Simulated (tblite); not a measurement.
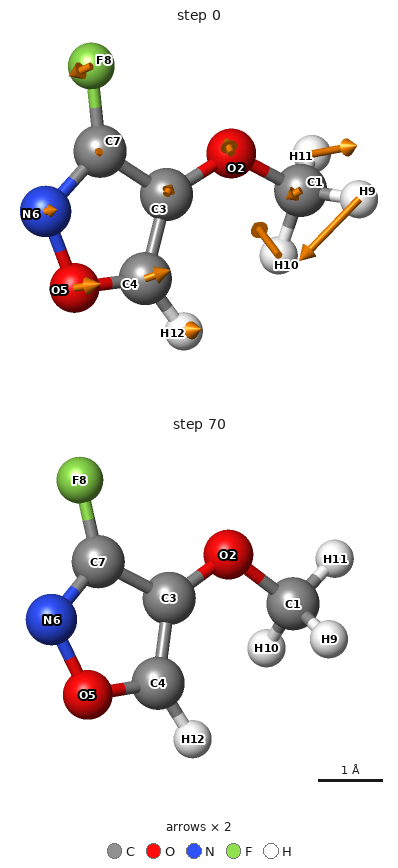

The structure of C4H4FNO2 before (top) and after (bottom) a relaxation, at one scale. The orange arrows give the displacements, 2 times their true length.

A ball-and-stick model, seen at a tilt.

Computed with GFN2-xTB geometry optimisation, gas phase in tblite 0.8.0. 

Describe what moved and what it gained.

The energy falls by 50.3 kJ/mol in 70 geometry steps. The largest move after the best rigid fit is that of H9, 0.69 Å. By element the largest moves are H 0.69 Å, O 0.23 Å, F 0.23 Å, C 0.22 Å, N 0.11 Å. Near-neighbour distances that change, for instance: N6–C7 1.365 → 1.301 Å, C7–F8 1.356 → 1.317 Å, C4–O5 1.316 → 1.347 Å, C4–H12 1.100 → 1.070 Å. Bond angles that change, for instance: C1–O2–C3 127.1° → 115.7°, C3–C4–H12 124.0° → 133.8°, O5–C4–H12 124.7° → 116.7°. Groups turn about C1–O2 by about 40°.

Run time: the GFN2-xTB geometry optimisation behind this (12 atoms in its input) took 0.22 s of wall time on one thread of Intel Xeon 6975P-C, with a peak memory of 0.18 GiB. The host was shared with other jobs.
